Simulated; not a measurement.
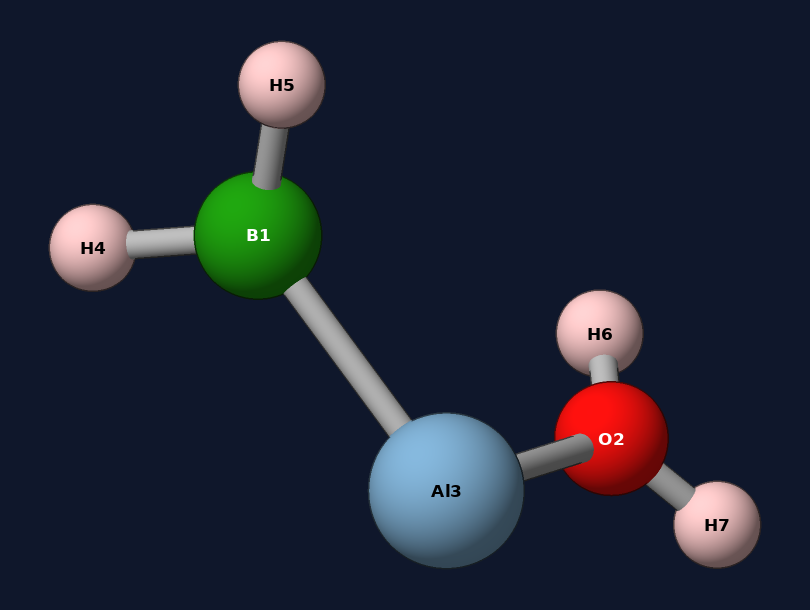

The questions are on Mulliken charges. The computed structure is the end point of a PBE0-D4/def2-TZVP optimisation. No frequency run is at hand to confirm it as a minimum. Level of theory: RKS PBE0-D4/def2-TZVP.

Which atom carries the highest charge (most positive or least negative)?

Answer. H6, H7 (0.37 e).

And the lowest?

Answer. O2 (−0.54 e).

List the Mulliken charges.

```tsv
atom	value (e)
B1	−0.27
O2	−0.54
Al3	0.03
H4	0.02
H5	0.02
H6	0.37
H7	0.37
```

Mulliken values depend strongly on the basis set and can even reverse the polarity of a bond.

Time and hardware: the PBE0-D4/def2-TZVP run behind this (7 atoms in its input) took 36 s of wall time on 2 threads of Intel Xeon Platinum 8259CL. The host was shared, and the program was a development build.
